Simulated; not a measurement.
A series of calculations on C2H7Si

### Relaxation

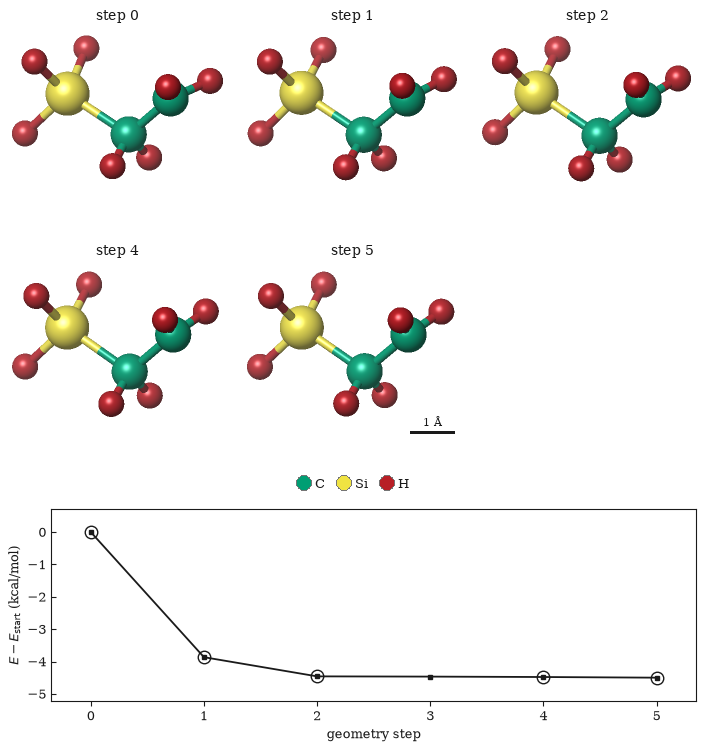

Frames of a relaxation of C₂H₇Si (multiplicity 2), marked on the history of the run. Style: ball-and-stick. Shown from a free direction.

The run was meant to prepare an end point of a later path (torsion) calculation, from a guessed geometry; whether the relaxed structure still is that end point isn't judged here.

Theory: UHF/cc-pVDZ. (collinear spin; force threshold 0.015 eV/Å; at most 40 steps)

### Describe the path.

Over 5 geometry steps the energy falls by 4.50 kcal/mol. Largest force component: 2.9 eV/Å at the start, 0.011 eV/Å at the end. An H atom moves most after the best rigid fit: 0.13 Å. Largest moves by element: H 0.13 Å, C 0.07 Å, Si 0.03 Å. Some distances before and after: C–Si 1.836 → 1.910 Å, C–H 1.131 → 1.084 Å, H–Si 1.528 → 1.489 Å, C–C 1.460 → 1.497 Å. Among the angles between lasting bonds that change: C–C–H 124.8° → 120.1°, H–Si–H 105.5° → 108.6°, C–C–H 107.7° → 110.8°. From step 0 to 1: an H atom moves most (0.06 Å), energy −3.87 kcal/mol. From step 1 to 2: a C atom moves most (0.04 Å), energy −0.59 kcal/mol. From step 2 to 4: an H atom moves most (0.07 Å), energy −0.02 kcal/mol. From step 4 to 5: an H atom moves most (0.02 Å), energy −0.02 kcal/mol.

```json
{"step": "0", "E − E(0), kcal/mol": "0.00", "largest force component, eV/Å": "2.8843"}
{"step": "1", "E − E(0), kcal/mol": "-3.87", "largest force component, eV/Å": "0.7997"}
{"step": "2", "E − E(0), kcal/mol": "-4.46", "largest force component, eV/Å": "0.1360"}
{"step": "3", "E − E(0), kcal/mol": "-4.47", "largest force component, eV/Å": "0.0888"}
{"step": "4", "E − E(0), kcal/mol": "-4.48", "largest force component, eV/Å": "0.0786"}
{"step": "5", "E − E(0), kcal/mol": "-4.50", "largest force component, eV/Å": "0.0110"}
```

### Relaxation

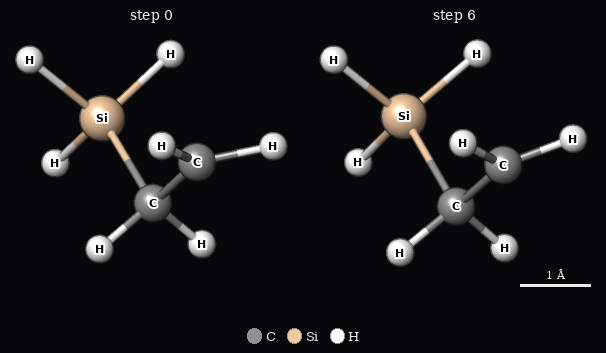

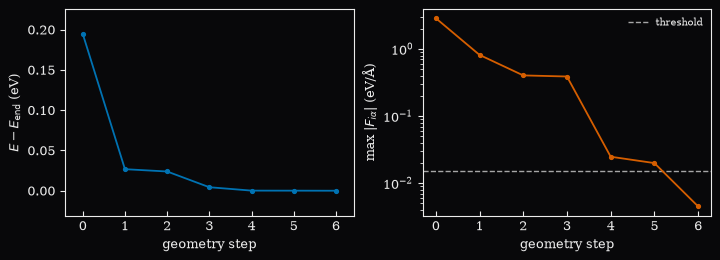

First and last geometry of a relaxation of C₂H₇Si (multiplicity 2), with the history of the run. A ball-and-stick model, seen from a free direction.

The run was meant to prepare an end point of a later path (torsion) calculation, from a guessed geometry; whether the relaxed structure still is that end point isn't judged here.

Level of theory: UHF/cc-pVDZ.

Input file:
```yaml
crystal:
  periodic: [false, false, false]
  atoms:
    - { symbol: C, position_ang: [-0.758, 0.5683, -1.1861] }
    - { symbol: C, position_ang: [-0.6922, -0.198, 0.0546] }
    - { symbol: Si, position_ang: [0.9938, -0.3041, 0.7743] }
    - { symbol: H, position_ang: [-0.6022, 0.1574, -2.1722] }
    - { symbol: H, position_ang: [-1.0108, 1.6701, -1.1674] }
    - { symbol: H, position_ang: [-1.0528, -1.1917, -0.1543] }
    - { symbol: H, position_ang: [-1.3417, 0.2308, 0.807] }
    - { symbol: H, position_ang: [1.03923, -1.13013, 2.05907] }
    - { symbol: H, position_ang: [1.55359, 1.00609, 1.13057] }
    - { symbol: H, position_ang: [1.9701, -0.94631, -0.19302] }
magnetization:
  spin_polarized: true
  initial_magnetization: 1
basis:
  gaussian: { orbitals: cc-pVDZ }
hamiltonian:
  xc: hf
relax:
  f_tol: 0.015
  max_steps: 40
```

Run as
```bash
dft run input.yaml --threads 1 --pin off --max-ram 2048MiB --backend cpu --events-out ev --progress --plain --runs-dir out
```

### Did the run converge, and what did it change?

It converged. The largest move after the best rigid fit is that of H5, 0.13 Å. Largest moves by element: H 0.13 Å, C 0.07 Å, Si 0.04 Å. Some distances before and after: C2–Si3 1.836 → 1.910 Å, C1–H5 1.131 → 1.084 Å, Si3–H8 1.528 → 1.490 Å, C1–C2 1.460 → 1.497 Å. Among the angles between lasting bonds that change: C2–C1–H4 124.8° → 120.2°, H8–Si3–H9 105.5° → 108.7°, C1–C2–H6 107.7° → 110.7°. The energy falls by 0.195 eV in 6 geometry steps. The largest force component goes from 2.9 to 0.0045 eV/Å. The run took 18 s on 1 thread of Intel(R) Xeon(R) Platinum 8488C (Sapphire Rapids) (shared host), peak memory 0.17 GiB.

### Path

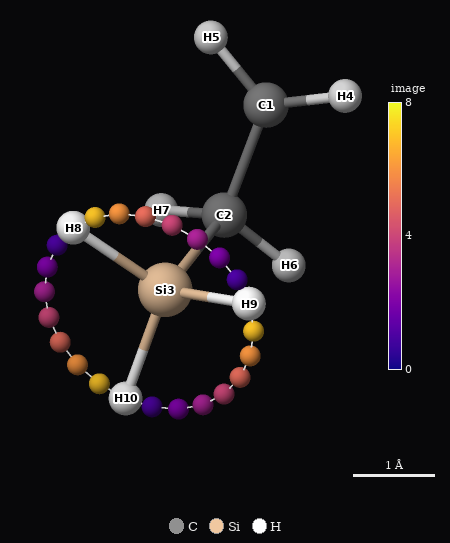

A nudged-elastic-band calculation for C2H7Si (multiplicity 2). Images are numbered from 0 (start) to 8 (end). The start is drawn whole; smaller spheres mark the moving atoms (H) in the later images, joined by lines and coloured by the number of the image. Style: ball-and-stick. Shown from a free direction.

The calculation used an electronic-structure code, UHF/cc-pVDZ. Settings: 7 movable images; climbing image; force threshold 0.03 eV/Å; iteration limit 60; starting path through a guess of the saddle point.

What moves, how far, and at what cost in energy?

The motion is a rotation about the C2–Si3 bond by about 120°. No bond forms or breaks between the ends. The barrier is about 2.19 kcal/mol in both directions, with image 4 at the top; the ends have the same energy. The band converged in 5 iterations. The largest component of the band force went from 2.5 to 0.0058 eV/Å. The climbing image converged on the top of the path. Its vibrational analysis gives one imaginary mode (159i cm⁻¹), as a transition state must have.
